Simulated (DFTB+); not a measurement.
Geometry relaxation, with input and output: C$_{5}$H$_{6}$CuP

C$_{5}$H$_{6}$CuP (Cu(phosphinine)H), computed with GFN2-xTB, R-SCC, dispersion built in (DFTB+ 25.1).

The geometry comes from this level: GFN2-xTB.

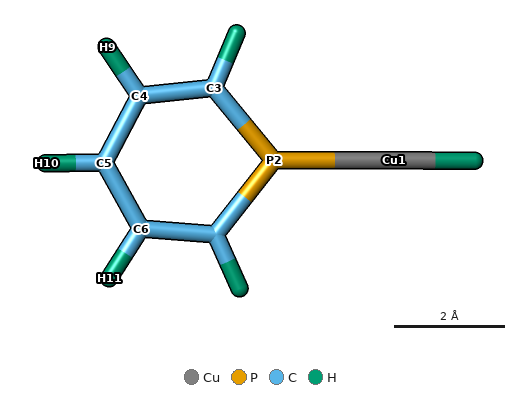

Fig. 1: The input geometry (stick view, seen on its broad side; atoms are numbered from 1 in the order of the input). Sticks mark near contacts. Bond lengths as drawn: Cu–H 1.50 Å, Cu–P 2.24 Å, C–C 1.38 to 1.39 Å, C–H 1.08 Å and C–P 1.73 Å.

### Summary

| quantity | value |
| --- | --- |
| outcome | converged |
| total energy | −20.168960 hartree |
| basis functions | 44 |
| largest force | 0.030 eV/Å |
| HOMO | −8.41 eV |
| LUMO | −7.87 eV |
| dipole moment | 6.24 D |
| hardware | 1 thread of Intel Xeon (Emerald Rapids), 144 GiB of memory available, shared host |
| peak memory | 0.071 GiB |

Settings chosen away from the usual ones: optimiser.

### The input (dftb_in.hsd)
```
Geometry = GenFormat {
  <<< "start.gen"
}
Driver = GeometryOptimisation {
  Optimiser = FIRE {}
  MaxSteps = 100
  Convergence = {
    GradElem = 0.001
  }
  AppendGeometries = Yes
}
Hamiltonian = xTB {
  Method = "GFN2-xTB"
  Charge = 0
  Filling = Fermi {
    Temperature [Kelvin] = 300
  }
}
Analysis = {
  PrintForces = Yes
}
Options = {
  WriteResultsTag = Yes
}
InputVersion = 25.1
```

### File start.gen
```
13 C
Cu P C H
   1  1      1.488070      1.429280     -2.771020
   2  2      0.553760      0.552040     -0.939160
   3  3     -0.863050      1.046130     -0.080440
   4  3     -1.385000      0.357710      0.996290
   5  3     -0.831650     -0.807100      1.507400
   6  3      0.310190     -1.394750      0.982700
   7  3      1.006400     -0.887280     -0.095610
   8  4     -1.361780      1.949200     -0.411960
   9  4     -2.277350      0.747620      1.468410
  10  4     -1.312330     -1.278500      2.353000
  11  4      0.674100     -2.303340      1.444070
  12  4      1.889990     -1.412350     -0.439230
  13  4      2.108630      2.001350     -4.014440
```

Command:
```bash
dftb+ > run.log
```

### What the program printed
```
|  DFTB+ development version (commit: a23bfb2)

Reading input file 'dftb_in.hsd'
Parser version: 14

--------------------------------------------------------------------------------

Processed input in HSD format written to 'dftb_pin.hsd'

Starting initialization...
--------------------------------------------------------------------------------
OpenMP threads:              1
Chosen random seed:          1987673140
Current stacksize:           unlimited
Mode:                        Geometry optimisation relaxation
Self consistent charges:     Yes
SCC-tolerance:                 0.100000E-04
Max. scc iterations:                    100
Shell resolved Hubbard:      Yes
Spin polarisation:           No
Nr. of up electrons:            21.000000
Nr. of down electrons:          21.000000
Periodic boundaries:         No
Electronic solver:           Relatively robust
Mixer:                       Broyden mixer
Mixing parameter:                  0.200000
Nr. of chrg. vec. in memory:            100
Max. SCC-cycles:                        100
Max. nr. of geometry steps:             100
tblite library version:      0.3.0
-> parametrization:          GFN2-xTB
-> repulsion:                Yes
-> dispersion:               Yes
-> halogen bonding:          No
-> electrostatics:           Yes
   -> isotropic:             Yes
   -> anisotropic:           Yes
   -> third-order:           Yes
Electronic temperature:              0.950045E-03 H      0.258520E-01 eV
Initial charges:             Set automatically (system chrg:   0.000E+00)
Included shells:            Cu:  d, s, p
                             P:  s, p, d
                             C:  s, p
                             H:  s
Extra options:
                             Mulliken analysis
                             Force calculation
Force type                   original

--------------------------------------------------------------------------------

***  Geometry step: 0

 iSCC Total electronic   Diff electronic      SCC error
    1   -0.20418979E+02    0.00000000E+00    0.76138719E+00
    2   -0.20423965E+02   -0.20418979E+02    0.70316033E+00
    3   -0.20421256E+02   -0.49863382E-02    0.38297701E+00
    4   -0.20423766E+02    0.27096396E-02    0.22474299E+00
    5   -0.20426645E+02   -0.25098771E-02    0.17486817E+00
    6   -0.20433456E+02   -0.28794394E-02    0.79898359E-01
    7   -0.20437498E+02   -0.68108276E-02    0.41654007E-01
    8   -0.20437737E+02   -0.40422666E-02    0.28350886E-01
    9   -0.20437394E+02   -0.23920761E-03    0.86087269E-02
   10   -0.20437377E+02    0.34375912E-03    0.11612973E-01
   11   -0.20437757E+02    0.16346809E-04    0.21491697E-02
   12   -0.20437742E+02   -0.37986460E-03    0.12843584E-02
   13   -0.20437701E+02    0.14772418E-04    0.27566024E-03
   14   -0.20437703E+02    0.41464621E-04    0.93003519E-04
   15   -0.20437704E+02   -0.20228400E-05    0.58281559E-04
   16   -0.20437704E+02   -0.74413511E-06    0.28377096E-04
   17   -0.20437703E+02   -0.58387062E-06    0.63025870E-05

Total Energy:                      -20.1689582493 H         -548.8253 eV
Extrapolated to 0K:                -20.1689591510 H         -548.8253 eV
Total Mermin free energy:          -20.1689600526 H         -548.8253 eV
Force related energy:              -20.1689600526 H         -548.8253 eV

total energy  -2.0168960E+01 H       energy change -2.0168960E+01 H
gradient norm  8.3200976E-04 H/a0    max. gradient  4.6396279E-04 H/a0
step length    0.0000000E+00 a0      max. step      0.0000000E+00 a0

Geometry converged

--------------------------------------------------------------------------------
--------------------------------------------------------------------------------
SCC                                    +       0.01 ( 75.6%)       0.01 ( 72.2%)
--------------------------------------------------------------------------------
Missing                                +       0.00 ( 24.4%)       0.00 ( 27.8%)
Total                                  =       0.02 (100.0%)       0.02 (100.0%)
--------------------------------------------------------------------------------
```

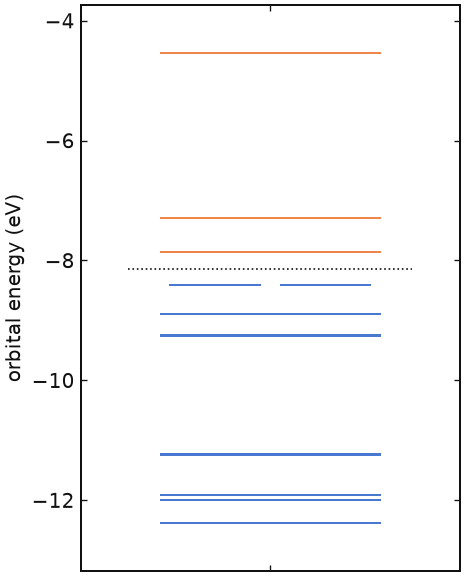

Fig. 2: Orbital energies near the frontier; the dotted line parts filled from empty levels, and levels within 0.02 eV of each other stand side by side. Highest filled −8.41 eV, lowest empty −7.87 eV, 0.54 eV apart.

Cost: the DFTB+ run behind this (13 atoms in its input) needed 0.06 s of wall time on one thread of Intel Xeon Platinum 8559C (Emerald Rapids). The machine was shared with other jobs.
